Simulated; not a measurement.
**GdGe7: what a guessed cell relaxes into**

Aim: relax a trial structure of GdGe7 and see where it ends.

Computed with an electronic-structure code (DFT PBE, scalar-relativistic, plane waves, PAW, unless a step's input says otherwise).

### 1 The structure to begin with

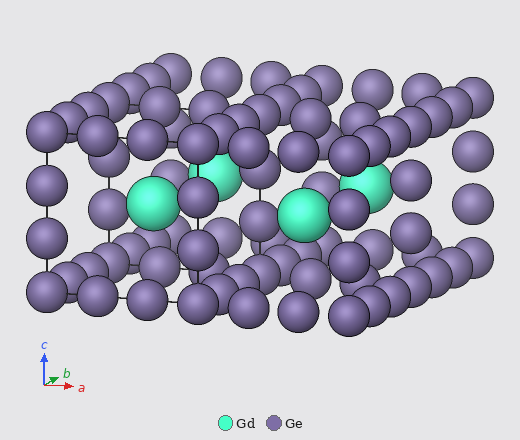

Start, viewed slightly off an axis; gadolinium teal, germanium purple. 2×2×1 cells are drawn. Atoms on the faces are drawn again on the opposite ones.

Coordinates:

```cif
data_structure
_symmetry_space_group_name_H-M 'P 1'
_symmetry_Int_Tables_number 1
_cell_length_a 5.5170
_cell_length_b 5.5170
_cell_length_c 5.5170
_cell_angle_alpha 90.000
_cell_angle_beta 90.000
_cell_angle_gamma 90.000
_cell_volume 167.92
loop_
_atom_site_label
_atom_site_type_symbol
_atom_site_fract_x
_atom_site_fract_y
_atom_site_fract_z
_atom_site_occupancy
Gd1 Gd 0.50000 0.50000 0.50000 1
Ge1 Ge 0.66446 0.00000 0.00000 1
Ge2 Ge 0.33554 0.00000 0.00000 1
Ge3 Ge 0.00000 0.66446 0.00000 1
Ge4 Ge 0.00000 0.33554 0.00000 1
Ge5 Ge 0.00000 0.00000 0.66446 1
Ge6 Ge 0.00000 0.00000 0.33554 1
Ge7 Ge 0.00000 0.00000 0.00000 1
```

Recipe of the guess: random cell by space group and Wyckoff sites (Pm-3m, No. 221). Lengths come from tabulated atomic sizes and are only a guess.

### 2 The guess as it stands, on a coarse mesh

Contents of input.yaml:

```yaml
crystal:
  lattice:
    - [5.51697539, 0.0, 0.0]
    - [0.0, 5.51697539, 0.0]
    - [0.0, 0.0, 5.51697539]
  atoms:
    - { symbol: Gd, position: [0.5, 0.5, 0.5], spin: 7.0 }
    - { symbol: Ge, position: [0.66446467, 0.0, 0.0] }
    - { symbol: Ge, position: [0.33553533, 0.0, 0.0] }
    - { symbol: Ge, position: [0.0, 0.66446467, 0.0] }
    - { symbol: Ge, position: [0.0, 0.33553533, 0.0] }
    - { symbol: Ge, position: [0.0, 0.0, 0.66446467] }
    - { symbol: Ge, position: [0.0, 0.0, 0.33553533] }
    - { symbol: Ge, position: [0.0, 0.0, 0.0] }
basis:
  ecutwfc: 420
kpoints:
  mp_grid: { grid: [4, 4, 4] }
hamiltonian:
  xc: pbe
scf:
  occupations: { method: gaussian, width: 0.1 }
  lower_state_search: "off"
output:
  forces: true
  stress: true
  eigenvalues: true
  populations: true
magnetization:
  spin_polarized: true
```

The run is started by

```bash
$ dft run input.yaml --threads 1 --pin off --max-ram 2560MiB --backend cpu --events-out ev --progress --plain --runs-dir out
```

What it wrote, cut to the lines that bear on the results:

```text
[...]
SCF converged after 40 iterations
Magnetization: 7.0281 μB (61.5141 up, 54.4859 down)
Absolute magnetization: 7.1061 μB (∫|ρ↑−ρ↓|, with the PAW one-centre terms)
Spin contamination: 0.0767 ħ² per cell (⟨S²⟩ above its minimum at these occupations)
[...]
Free energy (F): -39355.264609 eV
[...]
E sigma→0 (E₀):  -39355.244686 eV
Entropy (-TS):   -0.039846 eV (-4.981 meV/atom)
Fermi energy:    11.469271 eV
[...]
--- Forces (eV/Å), atoms counted from 1 ---
  atom   1  Gd     0.00000000     0.00000000    -0.00000000
  atom   2  Ge    -3.64440436    -0.00000000     0.00000000
  atom   3  Ge     3.64440436     0.00000000     0.00000000
[...]
  atom   7  Ge     0.00000000    -0.00000000     3.64440436
  atom   8  Ge     0.00000000     0.00000000     0.00000000
[...]
--- Stress (GPa, compression-positive) ---
       98.253818      -0.000000       0.000000
        0.000000      98.253818       0.000000
        0.000000       0.000000      98.253818
  P = ⅓ Tr σ = 98.2538 GPa (982.538 kbar)
--- Band table (eV; the first three rows and the last of 20) ---
[...]
--- Löwdin populations: 8 sites ---
  site symbol       q [e]    m [muB]
     0     Gd     17.1597     7.0132
     1     Ge     14.0640    -0.0015
     2     Ge     14.0640    -0.0015
     3     Ge     14.0640    -0.0015
     4     Ge     14.0640    -0.0015
     5     Ge     14.0640    -0.0015
     6     Ge     14.0640    -0.0015
     7     Ge     13.9773     0.0106
  spilling = 0.004132 (of n_electrons = 116.000000)
```

Run time: 51 s. Hardware: 1 thread of Intel Xeon at 2.70GHz, shared host; peak memory 0.6 GiB.

Site by site:

```csv
atom,moment in the atom's sphere (μB),Löwdin electrons
Gd1,6.83,17.16
Ge2,0.00,14.06
Ge3,0.00,14.06
Ge4,0.00,14.06
Ge5,0.00,14.06
Ge6,0.00,14.06
Ge7,0.00,14.06
Ge8,0.01,13.98
```

The Löwdin counts miss 0.48 of the 116 electrons, which the atomic orbitals do not span, so they are no charges.

Read-out: pressure 98.3 GPa, largest force 3.64 eV/Å, gap on this mesh none (metal). A cheap, loose relaxation comes first.

(Continued in part 2 of 3.)
